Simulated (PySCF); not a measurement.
## Geometry relaxation, with input and output: SiBr4

- system: SiBr4, SMILES Br[Si](Br)(Br)Br
- method: PBE0-D3(BJ)/def2-SVP geometry optimisation, gas phase (PySCF 2.14.0)

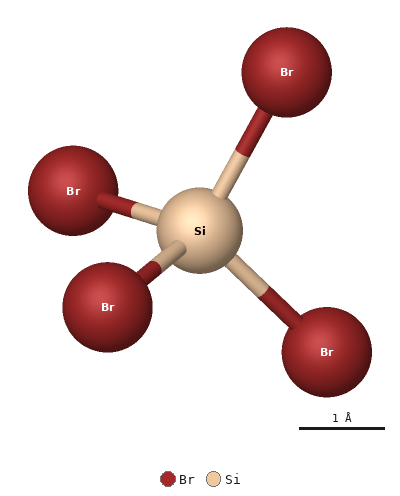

**Figure 1.** The input geometry (ball-and-stick view, seen at a tilt). Bond lengths as drawn: Br–Si 2.20 to 2.24 Å.

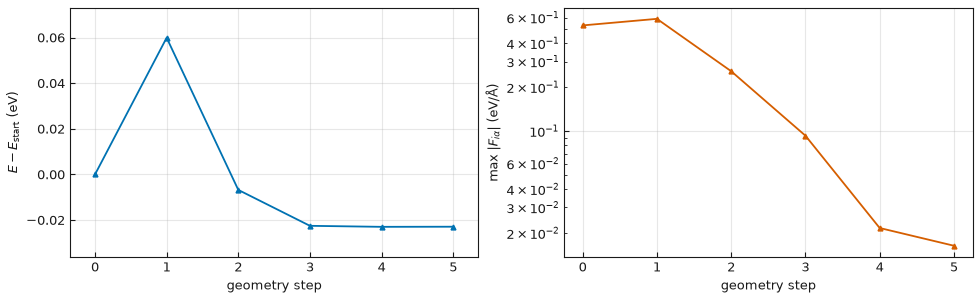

**Figure 2.** Progress of the relaxation, step by step (steps are counted from 0).

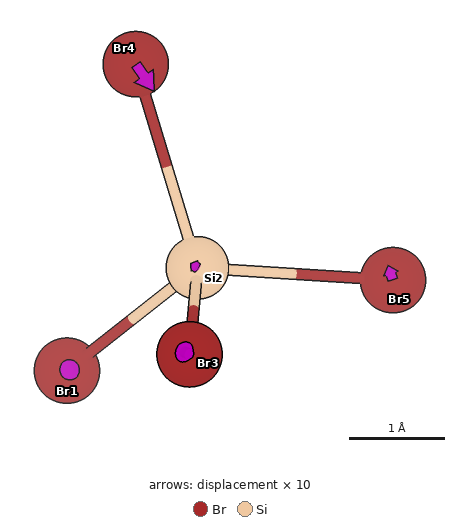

**Figure 3.** The starting structure with the displacements as pink arrows, magnified 10 times (ball-and-stick view, seen at a tilt). The two geometries are laid on each other by the best rigid fit. The energy falls by 0.023 eV in 5 geometry steps. Largest force component: 0.53 eV/Å at the start, 0.016 eV/Å at the end. The atom that moves furthest after the best rigid fit is Br4 (0.036 Å). Largest moves by element: Br 0.036 Å, Si 0.010 Å. Among the contacts that change: Si2–Br4 2.243 → 2.202 Å, Br1–Si2 2.228 → 2.202 Å, Si2–Br3 2.220 → 2.202 Å. (Atoms are counted from 1 in the order of the input.)

The input and output of the run follow.

Input
```
{"job": {"xc": "PBE0", "basis": "def2-SVP", "d3": "d3bj", "grid": 1, "maxiter": 30, "shake": 0.01, "kind": "geom"}, "charge": 0, "multiplicity": 1}
Br     0.542760    -1.673120    -1.375450
Si    -0.003920    -0.003770    -0.005430
Br    -0.903060     1.665440    -1.160880
Br     1.858320     0.705460     1.024350
Br    -1.460520    -0.727980     1.479510
```

The first line tells a small driver script what to run in PySCF; the rest is the geometry in Å.

Run as:
```bash
OMP_NUM_THREADS=1 python <driver script> task.json out
```

What the program printed
```
step   0  E = -10583.66852783  max force = 0.010333
step   1  E = -10583.66632540  max force = 0.011460
step   2  E = -10583.66877634  max force = 0.005014
step   3  E = -10583.66935485  max force = 0.001812
step   4  E = -10583.66937114  max force = 0.000422
step   5  E = -10583.66936926  max force = 0.000319
optimisation converged
```

Trajectory as extended XYZ (Å, eV, eV/Å), 6 frames, from step=0 to step=5
```
5
Properties=species:S:1:pos:R:3:forces:R:3 step=0 energy=-287996.28982
Br    0.5428   -1.6731   -1.3755   -0.1103   0.3304   0.2285
Si   -0.0039   -0.0038   -0.0054    0.4254   0.0408  -0.0981
Br   -0.9031    1.6654   -1.1609    0.1420  -0.2577   0.1924
Br    1.8583    0.7055    1.0244   -0.5313  -0.1593  -0.2739
Br   -1.4605   -0.7280    1.4795    0.0742   0.0458  -0.0490
5
Properties=species:S:1:pos:R:3:forces:R:3 step=1 energy=-287996.22989
Br    2.2871    0.1131    0.1974   -0.5893   0.0535   0.0151
Si    0.0675    0.0061    0.0328   -0.0891  -0.2610  -0.4071
Br   -0.5458   -0.9147   -1.8888    0.2835  -0.1706   0.0308
Br   -0.9541    1.9462   -0.0339    0.2210   0.3818   0.2319
Br   -0.8163   -1.1851    1.6587    0.1740  -0.0037   0.1293
5
Properties=species:S:1:pos:R:3:forces:R:3 step=2 energy=-287996.29658
Br    2.2325    0.1206    0.1971   -0.1846   0.0586  -0.0039
Si    0.0366    0.0007    0.0100   -0.1787  -0.1262  -0.2578
Br   -0.5164   -0.9575   -1.9102    0.1550  -0.0258   0.1231
Br   -0.9173    1.9854    0.0009    0.1662   0.0946   0.0970
Br   -0.7971   -1.1837    1.6683    0.0421  -0.0012   0.0417
5
Properties=species:S:1:pos:R:3:forces:R:3 step=3 energy=-287996.31232
Br    2.1891    0.1455    0.1848    0.0932   0.0178   0.0115
Si    0.0063   -0.0077   -0.0060   -0.0651  -0.0252  -0.0203
Br   -0.4905   -0.9880   -1.9157    0.0084  -0.0235   0.0229
Br   -0.8768    2.0073    0.0305   -0.0020   0.0279  -0.0011
Br   -0.7897   -1.1917    1.6725   -0.0345   0.0031  -0.0129
5
Properties=species:S:1:pos:R:3:forces:R:3 step=4 energy=-287996.31277
Br    2.1933    0.1494    0.1828    0.0115   0.0059   0.0086
Si    0.0058   -0.0076   -0.0069   -0.0080   0.0025   0.0010
Br   -0.4908   -0.9936   -1.9128    0.0105  -0.0132   0.0103
Br   -0.8753    2.0102    0.0344    0.0077  -0.0042  -0.0125
Br   -0.7947   -1.1928    1.6686   -0.0217   0.0090  -0.0075
5
Properties=species:S:1:pos:R:3:forces:R:3 step=5 energy=-287996.31272
Br    2.1945    0.1520    0.1810   -0.0054  -0.0010   0.0116
Si    0.0060   -0.0075   -0.0068    0.0065   0.0028   0.0050
Br   -0.4908   -0.9960   -1.9109    0.0108  -0.0113   0.0003
Br   -0.8735    2.0105    0.0363    0.0028   0.0000  -0.0164
Br   -0.7978   -1.1934    1.6665   -0.0146   0.0095  -0.0005
```

Key numbers

```tsv
quantity	value
outcome	converged
total energy	−10583.669369 hartree
dipole moment	0.01 D
point group	Td
hardware	1 CPU thread, shared host
wall time	95 s
peak memory	0.84 GiB
```

Hardware used: one thread of Arm Neoverse V2. The machine was shared with other jobs.
